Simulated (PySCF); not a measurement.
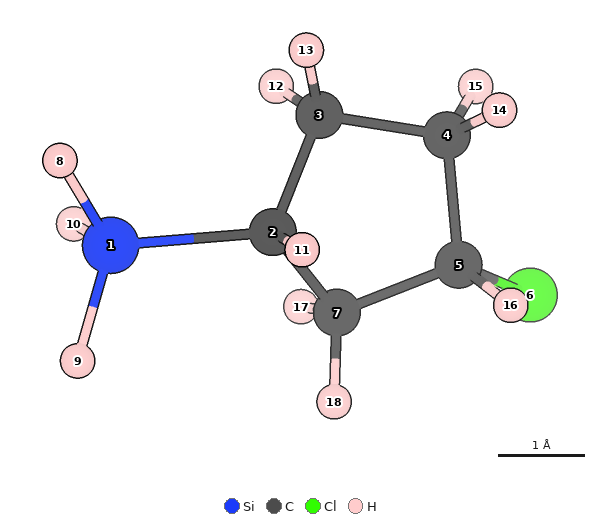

Figure 1. The structure (ball-and-stick view, seen at a tilt; atoms are numbered from 1 in the order of the input).

Excited-state calculation, with input and output: C5H11ClSi

The run: excited-state calculation of C5H11ClSi. Method and program: TDA PBE0/def2-SVPD, vertical, gas phase, core orbitals frozen in the response (PySCF 2.14.0).

The run did not end well. The geometry comes from this level: GFN2-xTB.

Input file
```
{"job": {"kind": "uv", "xc": "PBE0", "basis": "def2-SVPD", "nstates": 12, "ntriplets": 0, "tda": true, "scf": {"diis": false, "max_cycle": 98}}, "charge": 0, "multiplicity": 1}
Si     1.434497    -0.553409    -1.929981
C      0.710679     0.071567    -0.284707
C      0.178247    -1.031629     0.633162
C     -0.729429    -0.305151     1.636838
C     -1.093730     1.032215     0.971583
Cl    -2.859487     1.306135     0.942982
C     -0.513627     0.972537    -0.440857
H      2.554985    -1.449261    -1.639182
H      1.895955     0.593741    -2.712333
H      0.390309    -1.274547    -2.658965
H      1.474274     0.633064     0.264914
H     -0.408298    -1.743953     0.051093
H      0.978581    -1.579192     1.128333
H     -0.206675    -0.122053     2.575700
H     -1.621802    -0.887428     1.861463
H     -0.681636     1.876148     1.528440
H     -1.238356     0.506341    -1.110642
H     -0.273247     1.961192    -0.829497
```

The first line tells a small driver script what to run in PySCF; the rest is the geometry in Å.

Hardware: 1 CPU thread, shared host.

Launch command:
```bash
OMP_NUM_THREADS=1 python <driver script> task.json out
```

Log
```
final grid: 138808 points
cycle   1  E = -945.9423114622  dE =  5.889e-01  |g| = 3.445e-01  |ddm| = 6.438e+00
cycle   2  E = -945.9363575431  dE =  5.954e-03  |g| = 3.923e-01  |ddm| = 1.389e+00
cycle   3  E = -945.9119033936  dE =  2.445e-02  |g| = 5.037e-01  |ddm| = 1.465e+00
cycle   4  E = -945.8586120980  dE =  5.329e-02  |g| = 6.718e-01  |ddm| = 2.035e+00
cycle   5  E = -945.7680510822  dE =  9.056e-02  |g| = 9.069e-01  |ddm| = 2.747e+00
cycle   6  E = -945.5448054270  dE =  2.232e-01  |g| = 1.266e+00  |ddm| = 4.033e+00
cycle   7  E = -945.1668163448  dE =  3.780e-01  |g| = 1.798e+00  |ddm| = 5.438e+00
cycle   8  E = -941.2052695585  dE =  3.962e+00  |g| = 3.533e+00  |ddm| = 1.349e+01
cycle   9  E = -896.3399361071  dE =  4.487e+01  |g| = 1.090e+01  |ddm| = 5.051e+01
cycle  10  E = -767.3475253102  dE =  1.290e+02  |g| = 1.357e+01  |ddm| = 1.833e+02
[... 78 cycles left out ...]
cycle  89  E = -512.7274537809  dE = -1.410e+01  |g| = 1.498e+01  |ddm| = 1.140e+03
cycle  90  E = -498.6254783742  dE =  1.410e+01  |g| = 1.540e+01  |ddm| = 1.140e+03
cycle  91  E = -512.7274537809  dE = -1.410e+01  |g| = 1.498e+01  |ddm| = 1.140e+03
cycle  92  E = -498.6254783742  dE =  1.410e+01  |g| = 1.540e+01  |ddm| = 1.140e+03
cycle  93  E = -512.7274537809  dE = -1.410e+01  |g| = 1.498e+01  |ddm| = 1.140e+03
cycle  94  E = -498.6254783741  dE =  1.410e+01  |g| = 1.540e+01  |ddm| = 1.140e+03
cycle  95  E = -512.7274537809  dE = -1.410e+01  |g| = 1.498e+01  |ddm| = 1.140e+03
cycle  96  E = -498.6254783741  dE =  1.410e+01  |g| = 1.540e+01  |ddm| = 1.140e+03
cycle  97  E = -512.7274537809  dE = -1.410e+01  |g| = 1.498e+01  |ddm| = 1.140e+03
cycle  98  E = -498.6254783741  dE =  1.410e+01  |g| = 1.540e+01  |ddm| = 1.140e+03
SCF not converged, last energy = -498.6254783741
```

Outcome

- outcome: not converged
- total energy: −498.625478 hartree
- HOMO: −112.60 eV
- LUMO: −110.46 eV
- dipole moment: 659.65 D
- wall time: 3.3 min
- peak memory: 0.81 GiB

Diagnosis

Some settings of this run were drawn to be unusual or wrong. The run did not converge. At least one of its steps failed, so the values that rest on that step are not results.

Hardware used: one thread of Arm Neoverse V2. The machine was shared with other jobs.
